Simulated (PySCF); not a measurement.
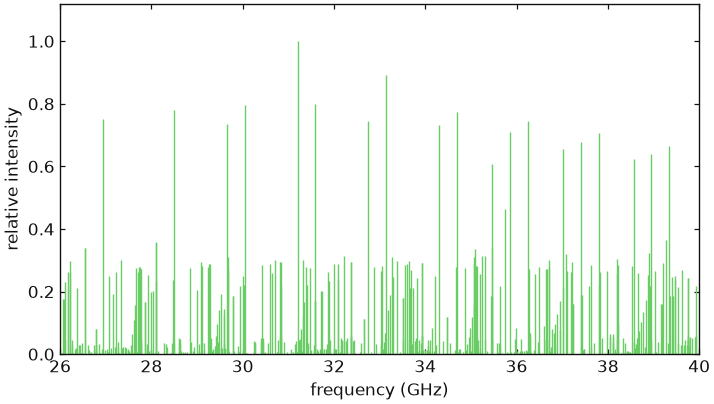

C₇H₁₀OSi, SMILES C#C[C@@H]1C=CC[Si@H]1OC. Simulated rotational absorption lines between 26 and 40 GHz at 10 K: rigid rotor with the equilibrium constants and dipole of one optimised conformer (PBE0-D3(BJ)/def2-SVP, PySCF 2.14.0), commonest isotopes; no centrifugal distortion, hyperfine structure, internal rotation or nuclear-spin weights; lines within 1 MHz of each other are summed.

What are the rotational constants, and what kind of rotor is it?

Rotational constants A, B, C = 2.019, 1.044, 0.7754 GHz; Ray's κ = −0.57, an asymmetric top on the prolate side.

Which dipole components drive the lines?

|μa|, |μb|, |μc| = 1.62, 0.82, 0.64 D; a-type lines carry 77 % of the intensity in this range.

Known limits of this run: coarse grid, loose stop and no frequency check, small forces are noise and the end may be a saddle.

Timing: the PBE0-D3(BJ)/def2-SVP geometry optimisation behind this (19 atoms in its input) needed 4.3 min (wall time) on one thread of Intel Xeon at 2.5 GHz, with a peak memory of 0.76 GiB. The host was shared, so the time is rough.
